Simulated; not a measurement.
# Amorphous Li3PO4: valence band and core levels, part 2 of 7

How wide do site differences make the core lines of amorphous Li3PO4?

DFT, PBE, plane-wave PAW, default files, scalar-relativistic.

So far: The starting structure; Relaxing the atoms.

### Step 3. Dynamics at 2400 K

A short run with the thermostat set to 2400 K, starting from rest and too brief to equilibrate, lets the random network rearrange; the cutoff and mesh are cut down, since only a plausible structure is wanted. It starts from the last accepted geometry of the run before, which hadn't met its force target.

File input.yaml:

```yaml
crystal:
  lattice:
    - [7.0445875926, 0.0, 0.0]
    - [0.0, 7.0445875926, 0.0]
    - [0.0, 0.0, 7.0445875926]
  atoms:
    - { symbol: Li, position: [0.69688395, 0.77960689, 0.72787114] }
    - { symbol: Li, position: [0.27074232, 0.39270432, 0.79780923] }
    - { symbol: Li, position: [0.04885822, 0.7953374, 0.84271718] }
    - { symbol: Li, position: [0.40427164, 0.2689557, 0.22670554] }
    - { symbol: Li, position: [-0.00392841, 0.47865045, 0.49968007] }
    - { symbol: Li, position: [0.53525035, 0.90678552, 0.30139181] }
    - { symbol: Li, position: [0.89022032, 0.79336781, 0.17980144] }
    - { symbol: Li, position: [0.06958037, 0.13283276, 0.21435251] }
    - { symbol: Li, position: [0.60347081, 0.46447048, 0.91461607] }
    - { symbol: Li, position: [0.89592739, 0.10287345, 0.92629894] }
    - { symbol: Li, position: [0.24484272, 0.79166025, 0.15325894] }
    - { symbol: Li, position: [0.75502319, 0.12409697, 0.5645784] }
    - { symbol: P, position: [0.53420927, 0.54947475, 0.47191279] }
    - { symbol: P, position: [0.47995542, 1.04296425, -0.09227112] }
    - { symbol: P, position: [0.20643607, 0.96078513, 0.54346333] }
    - { symbol: P, position: [0.94717071, 0.4947137, 0.97135324] }
    - { symbol: O, position: [0.4327183, 0.25779408, -0.03916567] }
    - { symbol: O, position: [0.77402161, 0.8227576, 0.43539383] }
    - { symbol: O, position: [0.11541726, 0.54632027, 0.10216737] }
    - { symbol: O, position: [0.67836476, 0.03852944, 0.80247182] }
    - { symbol: O, position: [0.05454159, 0.94398372, 0.04259156] }
    - { symbol: O, position: [0.43039851, 0.6656252, 0.32148482] }
    - { symbol: O, position: [0.83540036, 0.32324972, 0.0451514] }
    - { symbol: O, position: [0.35297879, 1.02257838, 0.70770161] }
    - { symbol: O, position: [0.05321561, 0.14041645, 0.60310642] }
    - { symbol: O, position: [0.29932341, 0.0363621, 0.35482475] }
    - { symbol: O, position: [0.48855834, 0.6064541, 0.67928987] }
    - { symbol: O, position: [0.76119502, 0.60710736, 0.43873243] }
    - { symbol: O, position: [0.79890269, 0.66231897, 0.95494902] }
    - { symbol: O, position: [0.53192014, 0.33385673, 0.4461039] }
    - { symbol: O, position: [0.02546579, 0.47482638, 0.76461396] }
    - { symbol: O, position: [-0.0445508, 0.22187999, 0.43337725] }
kpoints:
  mp_grid: { grid: [1, 1, 1] }
scf:
  occupations: { method: fermi_dirac, width: 0.1 }
  n_extra_bands: 22
hamiltonian:
  xc: pbe
  pseudopotentials: { kind: paw }
output:
  forces: true
basis:
  ecutwfc: 320
md:
  timestep: 1.5
  n_steps: 150
  ensemble: nvt_langevin
  temperature: 2400
  seed: 1
```

Run with:

```console
$ dft run input.yaml --threads 3 --pin off --max-ram 8192MiB --backend cpu --events-out ev --progress --plain --runs-dir out
```

Numbers of over 12 decimals in the logs are rounded to 6 here.

Output:

```text
Warning: md: disabling space-group detection — thermal motion breaks the input geometry's symmetry, so no spatial operation reduces the k-mesh or symmetrises the density; time reversal is kept, so that k and −k are solved as one point where they differ and the mesh holds both, and exact exchange and, on two spinor components, a DFT+U term hold to it where the run has them: on two components no moment then forms, and  [...]
[...]
Crystal: 32 atoms, lattice volume = 349.596 Å³
Basis set: ecut = 320 eV, 4553 PW (Γ), exchange–correlation on 90×90×90 points (8 copies of the dense FFT grid, shifted against one another)
Bands: 98, of which v1, the nominal top of the filled ones, is band 76 counted from 1 (75 counted from 0)
Symmetry: 1 space group operations
k-points: 1
[...]
SCF iter   1: F=—  HF=-14573.004328 eV  |F-HF|=—  |Δ(HF+E_count)|=         —  Δρ=1.18e-2  dr2=1.64e-1  ethr=1.77e-3  ⟨swp⟩=8.0  Hψ=478  notcnv=0  defer=8
[...]
SCF iter  10: F=-14573.010218 eV  HF=-14573.010218 eV  |F-HF|=8.81e-9  |Δ(HF+E_count)|=   8.17e-8  Δρ=2.94e-6  dr2=3.00e-8  ethr=2.11e-11  ⟨swp⟩=5.0  Hψ=384  notcnv=0
SCF 1 converged in 10 iterations: F = -14573.010218 eV  dr2 = 3.00e-8
[...]
md step     0: t =     0.00 fs  T =     0.0 K  F+E_penalty+E_count = -14573.01021795 eV  E_kin = 0.000000 eV  (10 SCF iters)
[...]
SCF iter   7: F=-14573.006723 eV  HF=-14573.006723 eV  |F-HF|=9.68e-10  |Δ(HF+E_count)|=   5.64e-8  Δρ=2.91e-6  dr2=2.61e-8  ethr=2.11e-11  ⟨swp⟩=5.0  Hψ=319  notcnv=0
SCF 2 converged in 7 iterations: F = -14573.006723 eV  dr2 = 2.61e-8
md step     1: t =     1.50 fs  T =    73.4 K  F+E_penalty+E_count = -14573.00672259 eV  E_kin = 0.303695 eV  (7 SCF iters)
[...]
SCF iter   8: F=-14572.995081 eV  HF=-14572.995081 eV  |F-HF|=7.31e-9  |Δ(HF+E_count)|=   4.10e-8  Δρ=1.65e-6  dr2=9.90e-9  ethr=2.11e-11  ⟨swp⟩=6.0  Hψ=315  notcnv=0
SCF 3 converged in 8 iterations: F = -14572.995081 eV  dr2 = 9.90e-9
md step     2: t =     3.00 fs  T =   119.9 K  F+E_penalty+E_count = -14572.99508074 eV  E_kin = 0.495743 eV  (8 SCF iters)
[... from here on, the SCF cycles and remarks between the steps are left out ...]
md step     3: t =     4.50 fs  T =   153.5 K  F+E_penalty+E_count = -14572.96628727 eV  E_kin = 0.634777 eV  (8 SCF iters)
md step     4: t =     6.00 fs  T =   182.8 K  F+E_penalty+E_count = -14572.91733529 eV  E_kin = 0.756185 eV  (8 SCF iters)
md step     5: t =     7.50 fs  T =   227.0 K  F+E_penalty+E_count = -14572.85431377 eV  E_kin = 0.938864 eV  (8 SCF iters)
md step     6: t =     9.00 fs  T =   267.8 K  F+E_penalty+E_count = -14572.79024063 eV  E_kin = 1.107809 eV  (7 SCF iters)
md step     7: t =    10.50 fs  T =   300.8 K  F+E_penalty+E_count = -14572.72600889 eV  E_kin = 1.244376 eV  (8 SCF iters)
md step     8: t =    12.00 fs  T =   307.5 K  F+E_penalty+E_count = -14572.65408682 eV  E_kin = 1.271932 eV  (7 SCF iters)
md step     9: t =    13.50 fs  T =   386.5 K  F+E_penalty+E_count = -14572.58255535 eV  E_kin = 1.598493 eV  (8 SCF iters)
md step    10: t =    15.00 fs  T =   417.5 K  F+E_penalty+E_count = -14572.50196735 eV  E_kin = 1.726893 eV  (9 SCF iters)
md step    11: t =    16.50 fs  T =   470.5 K  F+E_penalty+E_count = -14572.41280954 eV  E_kin = 1.946284 eV  (7 SCF iters)
md step    12: t =    18.00 fs  T =   491.2 K  F+E_penalty+E_count = -14572.32077917 eV  E_kin = 2.031742 eV  (8 SCF iters)
md step    13: t =    19.50 fs  T =   590.4 K  F+E_penalty+E_count = -14572.22086759 eV  E_kin = 2.442208 eV  (8 SCF iters)
md step    14: t =    21.00 fs  T =   670.9 K  F+E_penalty+E_count = -14572.08876118 eV  E_kin = 2.774990 eV  (8 SCF iters)
md step    15: t =    22.50 fs  T =   671.9 K  F+E_penalty+E_count = -14571.93832976 eV  E_kin = 2.779317 eV  (8 SCF iters)
md step    16: t =    24.00 fs  T =   644.4 K  F+E_penalty+E_count = -14571.77849671 eV  E_kin = 2.665448 eV  (8 SCF iters)
md step    17: t =    25.50 fs  T =   661.1 K  F+E_penalty+E_count = -14571.60269459 eV  E_kin = 2.734693 eV  (8 SCF iters)
md step    18: t =    27.00 fs  T =   600.6 K  F+E_penalty+E_count = -14571.43505204 eV  E_kin = 2.484370 eV  (8 SCF iters)
md step    19: t =    28.50 fs  T =   684.7 K  F+E_penalty+E_count = -14571.30137753 eV  E_kin = 2.832279 eV  (8 SCF iters)
md step    20: t =    30.00 fs  T =   645.9 K  F+E_penalty+E_count = -14571.20877371 eV  E_kin = 2.671471 eV  (9 SCF iters)
md step    21: t =    31.50 fs  T =   693.5 K  F+E_penalty+E_count = -14571.14131394 eV  E_kin = 2.868352 eV  (8 SCF iters)
md step    22: t =    33.00 fs  T =   717.2 K  F+E_penalty+E_count = -14571.07032486 eV  E_kin = 2.966371 eV  (8 SCF iters)
md step    23: t =    34.50 fs  T =   703.8 K  F+E_penalty+E_count = -14570.99064300 eV  E_kin = 2.911247 eV  (8 SCF iters)
md step    24: t =    36.00 fs  T =   716.9 K  F+E_penalty+E_count = -14570.91908721 eV  E_kin = 2.965146 eV  (8 SCF iters)
md step    25: t =    37.50 fs  T =   775.6 K  F+E_penalty+E_count = -14570.84466587 eV  E_kin = 3.208223 eV  (8 SCF iters)
md step    26: t =    39.00 fs  T =   762.8 K  F+E_penalty+E_count = -14570.73644634 eV  E_kin = 3.155048 eV  (8 SCF iters)
md step    27: t =    40.50 fs  T =   851.6 K  F+E_penalty+E_count = -14570.62012549 eV  E_kin = 3.522554 eV  (8 SCF iters)
md step    28: t =    42.00 fs  T =   875.9 K  F+E_penalty+E_count = -14570.49723837 eV  E_kin = 3.623166 eV  (8 SCF iters)
md step    29: t =    43.50 fs  T =   929.5 K  F+E_penalty+E_count = -14570.38008316 eV  E_kin = 3.844593 eV  (8 SCF iters)
md step    30: t =    45.00 fs  T =   962.1 K  F+E_penalty+E_count = -14570.24089605 eV  E_kin = 3.979603 eV  (10 SCF iters)
md step    31: t =    46.50 fs  T =   923.4 K  F+E_penalty+E_count = -14570.08755399 eV  E_kin = 3.819501 eV  (8 SCF iters)
md step    32: t =    48.00 fs  T =   941.1 K  F+E_penalty+E_count = -14569.94681827 eV  E_kin = 3.892691 eV  (8 SCF iters)
md step    33: t =    49.50 fs  T =   861.6 K  F+E_penalty+E_count = -14569.78667325 eV  E_kin = 3.563783 eV  (8 SCF iters)
md step    34: t =    51.00 fs  T =   882.5 K  F+E_penalty+E_count = -14569.61962008 eV  E_kin = 3.650463 eV  (7 SCF iters)
md step    35: t =    52.50 fs  T =   886.1 K  F+E_penalty+E_count = -14569.44909656 eV  E_kin = 3.665358 eV  (8 SCF iters)
md step    36: t =    54.00 fs  T =   965.4 K  F+E_penalty+E_count = -14569.26517689 eV  E_kin = 3.993386 eV  (8 SCF iters)
md step    37: t =    55.50 fs  T =   931.2 K  F+E_penalty+E_count = -14569.08180407 eV  E_kin = 3.851756 eV  (8 SCF iters)
md step    38: t =    57.00 fs  T =   946.3 K  F+E_penalty+E_count = -14568.91228347 eV  E_kin = 3.914028 eV  (8 SCF iters)
md step    39: t =    58.50 fs  T =   993.7 K  F+E_penalty+E_count = -14568.75789996 eV  E_kin = 4.110415 eV  (8 SCF iters)
[...]
md step    57: t =    85.50 fs  T =  1276.2 K  F+E_penalty+E_count = -14568.62757601 eV  E_kin = 5.278872 eV  (8 SCF iters)
md step    58: t =    87.00 fs  T =  1356.6 K  F+E_penalty+E_count = -14568.82901695 eV  E_kin = 5.611480 eV  (8 SCF iters)
md step    59: t =    88.50 fs  T =  1289.5 K  F+E_penalty+E_count = -14569.04280005 eV  E_kin = 5.333707 eV  (8 SCF iters)
md step    60: t =    90.00 fs  T =  1334.3 K  F+E_penalty+E_count = -14569.22348531 eV  E_kin = 5.519039 eV  (10 SCF iters)
md step    61: t =    91.50 fs  T =  1457.5 K  F+E_penalty+E_count = -14569.32232282 eV  E_kin = 6.028816 eV  (8 SCF iters)
md step    62: t =    93.00 fs  T =  1447.5 K  F+E_penalty+E_count = -14569.28966834 eV  E_kin = 5.987148 eV  (8 SCF iters)
md step    63: t =    94.50 fs  T =  1436.5 K  F+E_penalty+E_count = -14569.15254233 eV  E_kin = 5.941814 eV  (8 SCF iters)
md step    64: t =    96.00 fs  T =  1457.1 K  F+E_penalty+E_count = -14568.97433141 eV  E_kin = 6.026989 eV  (8 SCF iters)
md step    65: t =    97.50 fs  T =  1327.5 K  F+E_penalty+E_count = -14568.81521258 eV  E_kin = 5.491086 eV  (8 SCF iters)
md step    66: t =    99.00 fs  T =  1294.1 K  F+E_penalty+E_count = -14568.70741188 eV  E_kin = 5.352706 eV  (8 SCF iters)
md step    67: t =   100.50 fs  T =  1291.4 K  F+E_penalty+E_count = -14568.65986614 eV  E_kin = 5.341633 eV  (8 SCF iters)
SCF iter   1: F=—  HF=-14568.708771 eV  |F-HF|=—  |Δ(HF+E_count)|=         —  Δρ=1.17e-3  dr2=2.16e-3  ethr=1.10e-5  ⟨swp⟩=6.0  Hψ=292  notcnv=0  defer=10
[...]
SCF iter   8: F=-14568.708544 eV  HF=-14568.708544 eV  |F-HF|=2.59e-9  |Δ(HF+E_count)|=   1.98e-9  Δρ=1.62e-6  dr2=8.92e-9  ethr=2.11e-11  ⟨swp⟩=5.0  Hψ=308  notcnv=0
SCF 69 converged in 8 iterations: F = -14568.708544 eV  dr2 = 8.92e-9
md step    68: t =   102.00 fs  T =  1303.0 K  F+E_penalty+E_count = -14568.70854403 eV  E_kin = 5.389462 eV  (8 SCF iters)
SCF iter   1: F=—  HF=-14568.804939 eV  |F-HF|=—  |Δ(HF+E_count)|=         —  Δρ=1.12e-3  dr2=2.31e-3  ethr=1.42e-5  ⟨swp⟩=6.0  Hψ=284  notcnv=0  defer=10
[...]
SCF iter   2: F=—  HF=-14568.804871 eV  |F-HF|=—  |Δ(HF+E_count)|=   6.79e-5  Δρ=5.31e-4  dr2=4.34e-4  ethr=1.52e-6  ⟨swp⟩=2.0  Hψ
```

Wall time 2.5 min (3 threads of Intel Xeon at 2.80GHz (Skylake/Cascade Lake), shared host); peak memory 0.42 GiB.

The column dr2 measures how far the density is from self-consistency, as an energy; F and HF (Harris–Foulkes) agree once it is small.

Rows from the run:

```csv
time (fs),T (K),potential (meV/atom)
0.0,0,0.0
15.0,417,15.9
30.0,646,56.3
45.0,962,86.5
60.0,999,135.7
75.0,1116,142.0
90.0,1334,118.3
105.0,1404,128.9
120.0,1450,164.6
135.0,1735,175.9
150.0,1887,198.2
165.0,2180,200.1
180.0,1783,222.5
195.0,2120,218.6
210.0,2199,204.0
225.0,1827,257.9
```

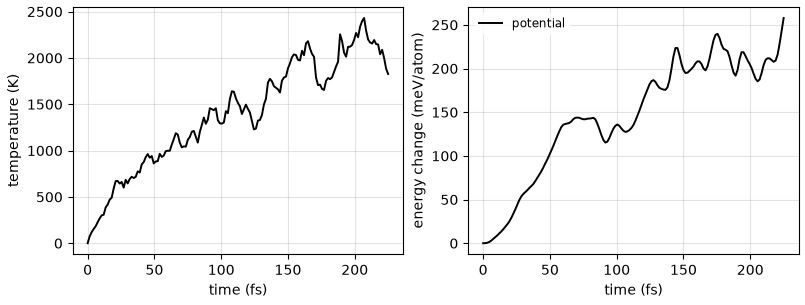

Temperature and energies against time.

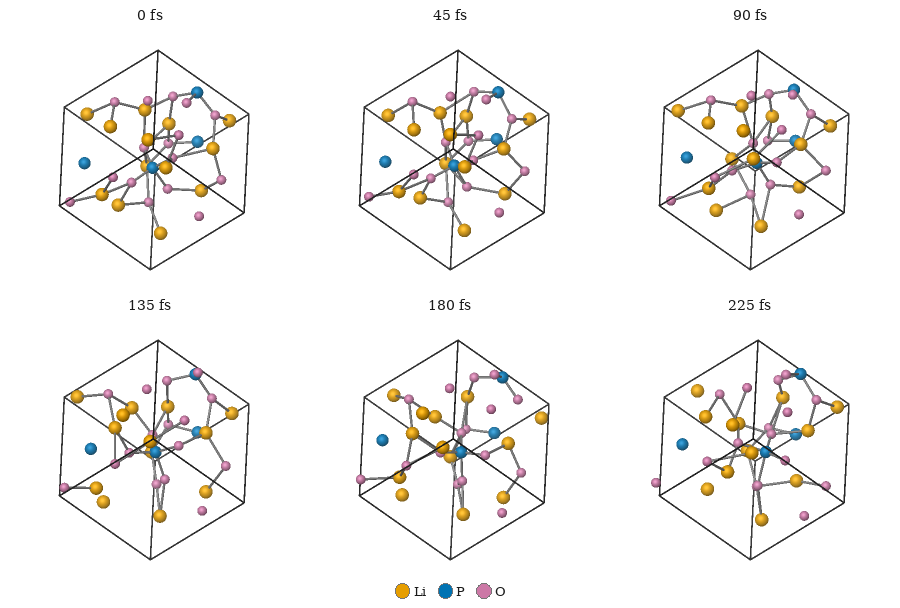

6 frames of the run. Bonds to atoms that aren't drawn are left out.

Mean square displacement at the end: Li 1.2 Å², P 0.22 Å², O 0.81 Å².

Positions (Å) and forces (eV/Å) at 225.0 fs:

```xyz
32
Lattice="7.045 0.000 0.000 0.000 7.045 0.000 0.000 0.000 7.045" Properties=species:S:1:pos:R:3:forces:R:3 pbc="T T T"
Li    4.527    5.080    5.025    1.239   -0.067   -0.235
Li    2.501    3.777    4.891   -1.867   -0.229    1.496
Li    1.067    5.599    7.347   -0.671    1.505   -0.452
Li    1.548    1.653    0.953   -0.631   -0.434    0.429
Li   -0.144    3.625    3.578    0.788   -0.193   -0.272
Li    3.527    6.999    2.737    0.891   -0.189   -0.210
Li    6.236    5.483    1.438   -0.455    0.276    0.037
Li   -0.251    1.385    1.635   -4.622   -0.405   -2.023
Li    4.303    2.307    7.073    1.852    1.356    0.698
Li    6.209    0.032    6.312    0.024    0.198   -0.343
Li    2.184    4.123    1.435   -0.124    0.102    1.120
Li    5.321    1.289    4.787    0.361    0.234   -0.124
P     3.755    2.852    3.151   -2.267    3.059   -7.443
P     3.218    6.946   -0.379    0.534   -1.372   -3.301
P     0.971    6.469    3.975   -2.444   -0.023    0.679
P     6.556    3.494    6.594    2.956   -3.276    2.438
O     2.986    1.373   -0.111   -1.722    0.188   -0.160
O     5.338    5.071    3.003    0.017    0.600    1.544
O     0.385    3.875    0.870    0.670    0.248    0.155
O     4.390   -0.208    5.502   -1.426    0.283    1.445
O    -0.241    7.117    0.818    1.738   -4.675   -0.874
O     2.312    3.542    3.240    2.095   -0.634   -2.742
O     6.041    2.000   -0.425   -0.483    1.370   -0.649
O     1.776    6.587    5.473    0.068   -0.233   -0.560
O    -0.275    0.381    3.691    1.778   -0.378    1.194
O     1.863   -0.630    2.745    0.925    0.004   -0.047
O     4.041    2.791    4.570    3.278   -0.668    4.508
O     4.594    4.222    2.090   -1.754   -2.813    1.996
O     5.379    4.387    6.805   -2.177    1.893   -2.320
O     4.144    1.731    2.143   -0.933    0.578    2.332
O     0.658    3.444    5.600    0.214    1.421   -2.422
O     0.529    2.018    2.705    2.151    2.277    4.109
```

The pair distribution g(r) has structure finer than the step of the table below, so its rows give means over 0.25 Å, whole bins alone (the curve runs from 0.0308 to 4.90 Å). Peaks (Å: height): O–O 2.435: 2.75, 2.558: 1.89, 2.928: 2.21, 3.174: 2.06; O–Li 1.633: 2.53, 1.818: 2.67, 2.188: 2.15, 4.222: 1.68; O–P 1.572: 12.5, 1.942: 2.57, 3.976: 2.12; Li–Li 2.250: 1.86, 2.928: 2.56, 3.359: 1.39, 3.668: 1.51; Li–P 2.805: 3.14, 2.928: 3.29, 3.051: 2.65, 3.236: 3.37.

From the last frames. Pair distribution g(r) against r; means over each step:

```csv
r (Å),O–O,O–Li,O–P,Li–Li,Li–P
1.00,0,0,0,0,0
1.25,0,0,0.0912,0,0
1.50,0.398,0.531,6.61,0,0
1.75,0,2.17,2.05,0,0
2.00,0.209,1.73,0.739,0.258,0
2.25,0.247,1.53,0,1.02,0.456
2.50,1.68,0.634,0.00130,0.652,0.618
2.75,1.24,0.828,0.237,0.960,2.46
3.00,1.45,0.749,0.333,1.88,2.40
3.25,1.19,0.983,0.928,1.32,2.05
3.50,0.848,0.921,0.868,0.920,1.28
3.75,1.16,1.07,0.961,0.848,1.11
4.00,0.799,1.07,1.63,0.668,1.06
4.25,0.684,1.25,1.38,0.710,0.459
4.50,0.936,1.17,1.41,0.965,0.438
4.75,1.05,0.985,1.11,0.767,0.768
```

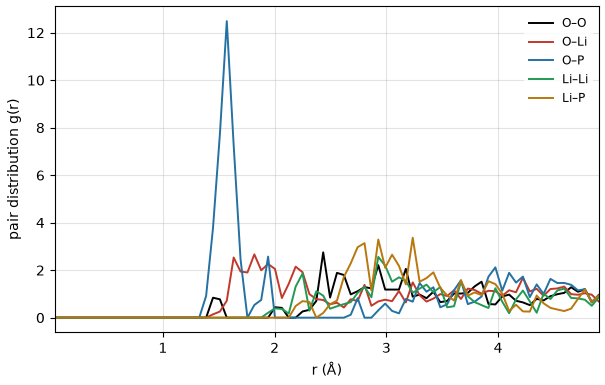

Pair distribution g(r), plotted against r.

Beyond half the shortest lattice vector, 3.5 Å, g(r) counts periodic images.

Numbers from this step:

```
free energy             : -14564.7587 eV
energy at zero smearing : -14564.7182 eV
smearing term TS        : 0.08099 eV
Fermi energy            : 4.870 eV
gap by band count       : 0.6209 eV
symmetry operations     : 1
```

(Part 2 of 7 ends here.)

[Logs are printed without paths, hosts, clocks, repeated set-up lines and the standing remarks that a program may print on its own settings, such as how far it seeks lower states.]

[Hosts, paths, dates, database ids (printed as entryN), source tags and the programs' standing remarks are cut or masked in the printed files.]

[Maps of the electrostatic potential energy from the program leave out the sawtooth potential of an applied field or a dipole correction, so their vacuum need not be flat; work functions include it.]
